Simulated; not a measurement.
**AlH2F3: molecular dynamics (part 1 of 3)**

AlH2F3, computed with RKS PBE-D4/def2-SVP.

It belongs to a series of runs on one base structure; here: dynamics from the highest image of the converged band. Figures and captions count atoms from 1; the log counts them from 0 in places.

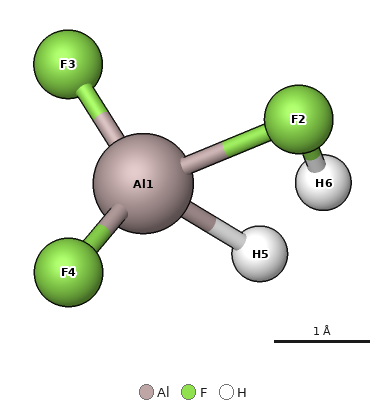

Figure 1. The structure as given in the input (ball-and-stick view, seen at a tilt; atoms are numbered from 1 in the order of the input). Sticks mark near contacts.

### Input
```yaml
crystal:
  periodic: [false, false, false]
  atoms:
    - { symbol: Al, position_ang: [0.017235, -0.374141, -0.103864] }
    - { symbol: F, position_ang: [0.018724, -0.046126, 1.801279] }
    - { symbol: F, position_ang: [1.448562, 0.188937, -0.747112] }
    - { symbol: F, position_ang: [-1.446881, 0.118749, -0.731077] }
    - { symbol: H, position_ang: [0.05596, -1.886732, 0.598469] }
    - { symbol: H, position_ang: [0.0423, -1.084187, 1.653505] }
basis:
  gaussian: { orbitals: def2-SVP }
hamiltonian:
  xc: pbe
  dispersion: d4
md:
  timestep: 0.5
  n_steps: 200
  ensemble: nve
  temperature: 100.0
  initial_velocities: maxwell_boltzmann
  seed: 4746
```

Machine: 1 thread of Arm Neoverse V1, 24 GiB of memory available, shared host.

Run as:
```bash
dft run input.yaml --threads 1 --pin off --max-ram 2048MiB --backend cpu --events-out ev --progress --plain --runs-dir out
```

### Output
```
Engine: dft, aarch64-unknown-linux-gnu
Functional definition: PBE
  parameter kappa = 0.804
  parameter beta = 0.06672455060314922
  exchange = pbe_x(kappa = kappa, mu = beta*pi^2/3)
  correlation = pbe_c(beta = beta)
753 factors; their error is unknown
mean field evaluation 1: about -14759.4336 eV, gradient 5.5e1 eV
mean field evaluation 2: about -14740.6047 eV, gradient 1.2e2 eV
mean field evaluation 4: about -14764.0289 eV, gradient 5.7e0 eV
mean field evaluation 8: about -14764.0832 eV, gradient 3.1e-2 eV
mean field evaluation 16: about -14764.0365 eV, gradient 8.7e-6 eV
mean field -14764.03648950 eV, -542.5683335656 hartree, gradient 8.8e-6 eV, S^2 0.000000; 0 other end points of the search recorded, 0 dependent functions left out
the calculation of the forces begins
reference -14764.03652842 eV, -542.5683349961 hartree; 21, 21 occupied and 49, 49 virtual orbitals, 753 factors
md step     0: t =     0.00 fs  T =   100.0 K  F+E_penalty+E_count = -14764.10807871 eV  E_kin = 0.051704 eV  conserved = -14764.05637471 eV  (25 SCF iters)
these checks for a lower state are left out or cut short: starts, cluster_reference, orbital_swaps, neighbouring_geometries, increment
753 factors; their error is unknown
mean field -14764.03618411 eV, -542.5683223428 hartree, gradient 1.0e-5 eV, S^2 0.000000; 0 other end points of the search recorded, 0 dependent functions left out
the calculation of the forces begins
reference -14764.03622304 eV, -542.5683237735 hartree; 21, 21 occupied and 49, 49 virtual orbitals, 753 factors
md step     1: t =     0.50 fs  T =    99.4 K  F+E_penalty+E_count = -14764.10778525 eV  E_kin = 0.051414 eV  conserved = -14764.05637102 eV  (29 SCF iters)
[... from here on the SCF iterations and repeated set-up lines of each step are left out, up to the last step ...]
md step     2: t =     1.00 fs  T =    98.2 K  F+E_penalty+E_count = -14764.10711694 eV  E_kin = 0.050750 eV  conserved = -14764.05636664 eV  (29 SCF iters)
md step     3: t =     1.50 fs  T =    96.3 K  F+E_penalty+E_count = -14764.10613304 eV  E_kin = 0.049771 eV  conserved = -14764.05636224 eV  (28 SCF iters)
md step     4: t =     2.00 fs  T =    93.9 K  F+E_penalty+E_count = -14764.10489545 eV  E_kin = 0.048537 eV  conserved = -14764.05635827 eV  (29 SCF iters)
md step     5: t =     2.50 fs  T =    91.1 K  F+E_penalty+E_count = -14764.10346133 eV  E_kin = 0.047106 eV  conserved = -14764.05635500 eV  (29 SCF iters)
md step     6: t =     3.00 fs  T =    88.1 K  F+E_penalty+E_count = -14764.10187907 eV  E_kin = 0.045527 eV  conserved = -14764.05635247 eV  (29 SCF iters)
md step     7: t =     3.50 fs  T =    84.8 K  F+E_penalty+E_count = -14764.10018736 eV  E_kin = 0.043837 eV  conserved = -14764.05635053 eV  (29 SCF iters)
md step     8: t =     4.00 fs  T =    81.4 K  F+E_penalty+E_count = -14764.09841689 eV  E_kin = 0.042068 eV  conserved = -14764.05634895 eV  (29 SCF iters)
md step     9: t =     4.50 fs  T =    77.8 K  F+E_penalty+E_count = -14764.09659367 eV  E_kin = 0.040246 eV  conserved = -14764.05634749 eV  (29 SCF iters)
md step    10: t =     5.00 fs  T =    74.3 K  F+E_penalty+E_count = -14764.09474316 eV  E_kin = 0.038397 eV  conserved = -14764.05634582 eV  (28 SCF iters)
md step    11: t =     5.50 fs  T =    70.7 K  F+E_penalty+E_count = -14764.09289444 eV  E_kin = 0.036551 eV  conserved = -14764.05634374 eV  (29 SCF iters)
md step    12: t =     6.00 fs  T =    67.2 K  F+E_penalty+E_count = -14764.09108356 eV  E_kin = 0.034742 eV  conserved = -14764.05634111 eV  (29 SCF iters)
md step    13: t =     6.50 fs  T =    63.9 K  F+E_penalty+E_count = -14764.08935564 eV  E_kin = 0.033018 eV  conserved = -14764.05633786 eV  (29 SCF iters)
md step    14: t =     7.00 fs  T =    60.8 K  F+E_penalty+E_count = -14764.08776544 eV  E_kin = 0.031431 eV  conserved = -14764.05633407 eV  (28 SCF iters)
md step    15: t =     7.50 fs  T =    58.1 K  F+E_penalty+E_count = -14764.08637641 eV  E_kin = 0.030047 eV  conserved = -14764.05632991 eV  (29 SCF iters)
md step    16: t =     8.00 fs  T =    56.0 K  F+E_penalty+E_count = -14764.08525804 eV  E_kin = 0.028933 eV  conserved = -14764.05632553 eV  (28 SCF iters)
md step    17: t =     8.50 fs  T =    54.5 K  F+E_penalty+E_count = -14764.08448253 eV  E_kin = 0.028161 eV  conserved = -14764.05632121 eV  (25 SCF iters)
md step    18: t =     9.00 fs  T =    53.8 K  F+E_penalty+E_count = -14764.08412053 eV  E_kin = 0.027803 eV  conserved = -14764.05631721 eV  (29 SCF iters)
md step    19: t =     9.50 fs  T =    54.0 K  F+E_penalty+E_count = -14764.08423705 eV  E_kin = 0.027923 eV  conserved = -14764.05631376 eV  (28 SCF iters)
md step    20: t =    10.00 fs  T =    55.3 K  F+E_penalty+E_count = -14764.08488786 eV  E_kin = 0.028577 eV  conserved = -14764.05631103 eV  (28 SCF iters)
md step    21: t =    10.50 fs  T =    57.7 K  F+E_penalty+E_count = -14764.08611686 eV  E_kin = 0.029808 eV  conserved = -14764.05630905 eV  (29 SCF iters)
md step    22: t =    11.00 fs  T =    61.2 K  F+E_penalty+E_count = -14764.08795510 eV  E_kin = 0.031647 eV  conserved = -14764.05630779 eV  (29 SCF iters)
md step    23: t =    11.50 fs  T =    66.0 K  F+E_penalty+E_count = -14764.09042153 eV  E_kin = 0.034114 eV  conserved = -14764.05630752 eV  (29 SCF iters)
md step    24: t =    12.00 fs  T =    72.0 K  F+E_penalty+E_count = -14764.09352365 eV  E_kin = 0.037216 eV  conserved = -14764.05630726 eV  (29 SCF iters)
md step    25: t =    12.50 fs  T =    79.2 K  F+E_penalty+E_count = -14764.09726337 eV  E_kin = 0.040956 eV  conserved = -14764.05630707 eV  (28 SCF iters)
md step    26: t =    13.00 fs  T =    87.7 K  F+E_penalty+E_count = -14764.10164024 eV  E_kin = 0.045334 eV  conserved = -14764.05630665 eV  (29 SCF iters)
md step    27: t =    13.50 fs  T =    97.4 K  F+E_penalty+E_count = -14764.10665711 eV  E_kin = 0.050351 eV  conserved = -14764.05630563 eV  (29 SCF iters)
md step    28: t =    14.00 fs  T =   108.4 K  F+E_penalty+E_count = -14764.11232593 eV  E_kin = 0.056022 eV  conserved = -14764.05630372 eV  (29 SCF iters)
md step    29: t =    14.50 fs  T =   120.6 K  F+E_penalty+E_count = -14764.11867283 eV  E_kin = 0.062372 eV  conserved = -14764.05630067 eV  (28 SCF iters)
md step    30: t =    15.00 fs  T =   134.3 K  F+E_penalty+E_count = -14764.12574246 eV  E_kin = 0.069446 eV  conserved = -14764.05629631 eV  (29 SCF iters)
md step    31: t =    15.50 fs  T =   149.5 K  F+E_penalty+E_count = -14764.13360068 eV  E_kin = 0.077310 eV  conserved = -14764.05629064 eV  (29 SCF iters)
md step    32: t =    16.00 fs  T =   166.4 K  F+E_penalty+E_count = -14764.14233506 eV  E_kin = 0.086051 eV  conserved = -14764.05628362 eV  (28 SCF iters)
md step    33: t =    16.50 fs  T =   185.2 K  F+E_penalty+E_count = -14764.15205366 eV  E_kin = 0.095778 eV  conserved = -14764.05627603 eV  (28 SCF iters)
md step    34: t =    17.00 fs  T =   206.2 K  F+E_penalty+E_count = -14764.16287896 eV  E_kin = 0.106611 eV  conserved = -14764.05626826 eV  (28 SCF iters)
md step    35: t =    17.50 fs  T =   229.5 K  F+E_penalty+E_count = -14764.17494046 eV  E_kin = 0.118679 eV  conserved = -14764.05626115 eV  (26 SCF iters)
md step    36: t =    18.00 fs  T =   255.5 K  F+E_penalty+E_count = -14764.18836315 eV  E_kin = 0.132107 eV  conserved = -14764.05625579 eV  (28 SCF iters)
md step    37: t =    18.50 fs  T =   284.3 K  F+E_penalty+E_count = -14764.20325296 eV  E_kin = 0.147000 eV  conserved = -14764.05625318 eV  (27 SCF iters)
md step    38: t =    19.00 fs  T =   316.1 K  F+E_penalty+E_count = -14764.21968161 eV  E_kin = 0.163427 eV  conserved = -14764.05625453 eV  (27 SCF iters)
md step    39: t =    19.50 fs  T =   350.9 K  F+E_penalty+E_count = -14764.23767156 eV  E_kin = 0.181411 eV  conserved = -14764.05626066 eV  (27 SCF iters)
md step    40: t =    20.00 fs  T =   388.6 K  F+E_penalty+E_count = -14764.25718670 eV  E_kin = 0.200915 eV  conserved = -14764.05627165 eV  (26 SCF iters)
md step    41: t =    20.50 fs  T =   429.1 K  F+E_penalty+E_count = -14764.27813466 eV  E_kin = 0.221848 eV  conserved = -14764.05628621 eV  (27 SCF iters)
md step    42: t =    21.00 fs  T =   472.1 K  F+E_penalty+E_count = -14764.30038840 eV  E_kin = 0.244087 eV  conserved = -14764.05630138 eV  (27 SCF iters)
md step    43: t =    21.50 fs  T =   517.4 K  F+E_penalty+E_count = -14764.32383076 eV  E_kin = 0.267518 eV  conserved = -14764.05631269 eV  (27 SCF iters, 3 dispersion substeps)
md step    44: t =    22.00 fs  T =   564.9 K  F+E_penalty+E_count = -14764.34841609 eV  E_kin = 0.292100 eV  conserved = -14764.05631596 eV  (27 SCF iters, 3 dispersion substeps)
md step    45: t =    22.50 fs  T =   614.9 K  F+E_penalty+E_count = -14764.37422594 eV  E_kin = 0.317916 eV  conserved = -14764.05630957 eV  (27 SCF iters, 3 dispersion substeps)
md step    46: t =    23.00 fs  T =   667.6 K  F+E_penalty+E_count = -14764.40148111 eV  E_kin = 0.345184 eV  conserved = -14764.05629702 eV  (27 SCF iters, 3 dispersion substeps)
md step    47: t =    23.50 fs  T =   723.7 K  F+E_penalty+E_count = -14764.43047436 eV  E_kin = 0.374187 eV  conserved = -14764.05628767 eV  (27 SCF iters, 3 dispersion substeps)
md step    48: t =    24.00 fs  T =   783.5 K  F+E_penalty+E_count = -14764.46141793 eV  E_kin = 0.405124 eV  conserved = -14764.05629374 eV  (27 SCF iters, 3 dispersion substeps)
md step    49: t =    24.50 fs  T =   847.0 K  F+E_penalty+E_count = -14764.49425699 eV  E_kin = 0.437933 eV  conserved = -14764.05632364 eV  (27 SCF iters, 3 dispersion substeps)
md step    50: t =    25.00 fs  T =   913.2 K  F+E_penalty+E_count = -14764.52854850 eV  E_kin = 0.472173 eV  conserved = -14764.05637583 eV  (27 SCF iters, 3 dispersion substeps)
md step    51: t =    25.50 fs  T =   980.7 K  F+E_penalty+E_count = -14764.56349514 eV  E_kin = 0.507058 eV  conserved = -14764.05643743 eV  (26 SCF iters, 3 dispersion substeps)
md step    52: t =    26.00 fs  T =  1047.6 K  F+E_penalty+E_count = -14764.59814709 eV  E_kin = 0.541657 eV  conserved = -14764.05649058 eV  (27 SCF iters, 3 dispersion substeps)
md step    53: t =    26.50 fs  T =  1112.4 K  F+E_penalty+E_count = -14764.63168103 eV  E_kin = 0.575160 eV  conserved = -14764.05652139 eV  (27 SCF iters, 3 dispersion substeps)
md step    54: t =    27.00 fs  T =  1174.2 K  F+E_penalty+E_count = -14764.66361909 eV  E_kin = 0.607093 eV  conserved = -14764.05652655 eV  (27 SCF iters, 3 dispersion substeps)
md step    55: t =    27.50 fs  T =  1232.7 K  F+E_penalty+E_count = -14764.69388457 eV  E_kin = 0.637370 eV  conserved = -14764.05651486 eV  (25 SCF iters, 3 dispersion substeps)
md step    56: t =    28.00 fs  T =  1288.4 K  F+E_penalty+E_count = -14764.72267454 eV  E_kin = 0.666173 eV  conserved = -14764.05650173 eV  (27 SCF iters, 3 dispersion substeps)
md step    57: t =    28.50 fs  T =  1341.7 K  F+E_penalty+E_count = -14764.75021767 eV  E_kin = 0.693713 eV  conserved = -14764.05650437 eV  (27 SCF iters, 3 dispersion substeps)
md step    58: t =    29.00 fs  T =  1392.5 K  F+E_penalty+E_count = -14764.77651466 eV  E_kin = 0.719981 eV  conserved = -14764.05653350 eV  (26 SCF iters, 3 dispersion substeps)
md step    59: t =    29.50 fs  T =  1440.1 K  F+E_penalty+E_count = -14764.80117217 eV  E_kin = 0.744582 eV  conserved = -14764.05658990 eV  (26 SCF iters, 3 dispersion substeps)
md step    60: t =    30.00 fs  T =  1482.9 K  F+E_penalty+E_count = -14764.82340329 eV  E_kin = 0.766743 eV  conserved = -14764.05666060 eV  (26 SCF iters, 3 dispersion substeps)
md step    61: t =    30.50 fs  T =  1519.3 K  F+E_penalty+E_count = -14764.84223528 eV  E_kin = 0.785514 eV  conserved = -14764.05672090 eV  (27 SCF iters, 3 dispersion substeps)
md step    62: t =    31.00 fs  T =  1547.5 K  F+E_penalty+E_count = -14764.85688608 eV  E_kin = 0.800142 eV  conserved = -14764.05674393 eV  (27 SCF iters, 3 dispersion substeps)
md step    63: t =    31.50 fs  T =  1567.5 K  F+E_penalty+E_count = -14764.86715508 eV  E_kin = 0.810438 eV  conserved = -14764.05671691 eV  (27 SCF iters, 3 dispersion substeps)
md step    64: t =    32.00 fs  T =  1580.0 K  F+E_penalty+E_count = -14764.87357675 eV  E_kin = 0.816922 eV  conserved = -14764.05665514 eV  (27 SCF iters, 3 dispersion substeps)
md step    65: t =    32.50 fs  T =  1587.0 K  F+E_penalty+E_count = -14764.87714315 eV  E_kin = 0.820544 eV  conserved = -14764.05659897 eV  (26 SCF iters, 3 dispersion substeps)
md step    66: t =    33.00 fs  T =  1590.0 K  F+E_penalty+E_count = -14764.87868369 eV  E_kin = 0.822097 eV  conserved = -14764.05658625 eV  (26 SCF iters, 3 dispersion substeps)
md step    67: t =    33.50 fs  T =  1589.2 K  F+E_penalty+E_count = -14764.87832500 eV  E_kin = 0.821703 eV  conserved = -14764.05662224 eV  (27 SCF iters, 3 dispersion substeps)
md step    68: t =    34.00 fs  T =  1583.6 K  F+E_penalty+E_count = -14764.87546619 eV  E_kin = 0.818793 eV  conserved = -14764.05667304 eV  (27 SCF iters, 3 dispersion substeps)
md step    69: t =    34.50 fs  T =  1571.7 K  F+E_penalty+E_count = -14764.86931923 eV  E_kin = 0.812627 eV  conserved = -14764.05669190 eV  (26 SCF iters, 3 dispersion substeps)
md step    70: t =    35.00 fs  T =  1553.0 K  F+E_penalty+E_count = -14764.85961788 eV  E_kin = 0.802966 eV  conserved = -14764.05665187 eV  (27 SCF iters, 3 dispersion substeps)
md step    71: t =    35.50 fs  T =  1528.8 K  F+E_penalty+E_count = -14764.84701682 eV  E_kin = 0.790457 eV  conserved = -14764.05655970 eV  (26 SCF iters, 3 dispersion substeps)
md step    72: t =    36.00 fs  T =  1501.9 K  F+E_penalty+E_count = -14764.83297873 eV  E_kin = 0.776532 eV  conserved = -14764.05644624 eV  (26 SCF iters, 3 dispersion substeps)
md step    73: t =    36.50 fs  T =  1475.6 K  F+E_penalty+E_count = -14764.81928977 eV  E_kin = 0.762942 eV  conserved = -14764.05634761 eV  (27 SCF iters, 3 dispersion substeps)
md step    74: t =    37.00 fs  T =  1452.9 K  F+E_penalty+E_count = -14764.80749679 eV  E_kin = 0.751207 eV  conserved = -14764.05628956 eV  (25 SCF iters, 3 dispersion substeps)
md step    75: t =    37.50 fs  T =  1435.5 K  F+E_penalty+E_count = -14764.79850850 eV  E_kin = 0.742229 eV  conserved = -14764.05627987 eV  (27 SCF iters, 3 dispersion substeps)
md step    76: t =    38.00 fs  T =  1423.8 K  F+E_penalty+E_count = -14764.79247699 eV  E_kin = 0.736171 eV  conserved = -14764.05630632 eV  (27 SCF iters, 3 dispersion substeps)
md step    77: t =    38.50 fs  T =  1417.0 K  F+E_penalty+E_count = -14764.78898637 eV  E_kin = 0.732646 eV  conserved = -14764.05634005 eV  (27 SCF iters, 3 dispersion substeps)
md step    78: t =    39.00 fs  T =  1414.1 K  F+E_penalty+E_count = -14764.78749833 eV  E_kin = 0.731151 eV  conserved = -14764.05634718 eV  (27 SCF iters, 3 dispersion substeps)
md step    79: t =    39.50 fs  T =  1414.9 K  F+E_penalty+E_count = -14764.78787329 eV  E_kin = 0.731564 eV  conserved = -14764.05630883 eV  (26 SCF iters, 3 dispersion substeps)
md step    80: t =    40.00 fs  T =  1420.4 K  F+E_penalty+E_count = -14764.79065451 eV  E_kin = 0.734415 eV  conserved = -14764.05623961 eV  (25 SCF iters, 3 dispersion substeps)
md step    81: t =    40.50 fs  T =  1432.5 K  F+E_penalty+E_count = -14764.79684093 eV  E_kin = 0.740655 eV  conserved = -14764.05618593 eV  (26 SCF iters, 3 dispersion substeps)
md step    82: t =    41.00 fs  T =  1452.5 K  F+E_penalty+E_count = -14764.80719061 eV  E_kin = 0.750995 eV  conserved = -14764.05619544 eV  (26 SCF iters, 3 dispersion substeps)
md step    83: t =    41.50 fs  T =  1480.0 K  F+E_penalty+E_count = -14764.82151676 eV  E_kin = 0.765239 eV  conserved = -14764.05627814 eV  (26 SCF iters, 3 dispersion substeps)
md step    84: t =    42.00 fs  T =  1512.7 K  F+E_penalty+E_count = -14764.83854269 eV  E_kin = 0.782146 eV  conserved = -14764.05639653 eV  (26 SCF iters, 3 dispersion substeps)
md step    85: t =    42.50 fs  T =  1547.2 K  F+E_penalty+E_count = -14764.85646066 eV  E_kin = 0.799966 eV  conserved = -14764.05649431 eV  (26 SCF iters, 3 dispersion substeps)
md step    86: t =    43.00 fs  T =  1580.6 K  F+E_penalty+E_count = -14764.87377151 eV  E_kin = 0.817235 eV  conserved = -14764.05653672 eV  (26 SCF iters, 3 dispersion substeps)
md step    87: t =    43.50 fs  T =  1611.7 K  F+E_penalty+E_count = -14764.88981626 eV  E_kin = 0.833290 eV  conserved = -14764.05652659 eV  (26 SCF iters, 3 dispersion substeps)
md step    88: t =    44.00 fs  T =  1640.6 K  F+E_penalty+E_count = -14764.90473712 eV  E_kin = 0.848243 eV  conserved = -14764.05649397 eV  (26 SCF iters, 3 dispersion substeps)
md step    89: t =    44.50 fs  T =  1668.2 K  F+E_penalty+E_count = -14764.91901660 eV  E_kin = 0.862542 eV  conserved = -14764.05647441 eV  (26 SCF iters, 3 dispersion substeps)
md step    90: t =    45.00 fs  T =  1695.1 K  F+E_penalty+E_count = -14764.93292683 eV  E_kin = 0.876435 eV  conserved = -14764.05649159 eV  (25 SCF iters, 3 dispersion substeps)
md step    91: t =    45.50 fs  T =  1720.6 K  F+E_penalty+E_count = -14764.94616051 eV  E_kin = 0.889611 eV  conserved = -14764.05654915 eV  (26 SCF iters, 3 dispersion substeps)
```

Run time: the PBE-D4/def2-SVP dynamics run behind this (6 atoms in its input) took 5 min on one thread of Arm Neoverse V1. The machine was shared with other jobs. The program was a development build.
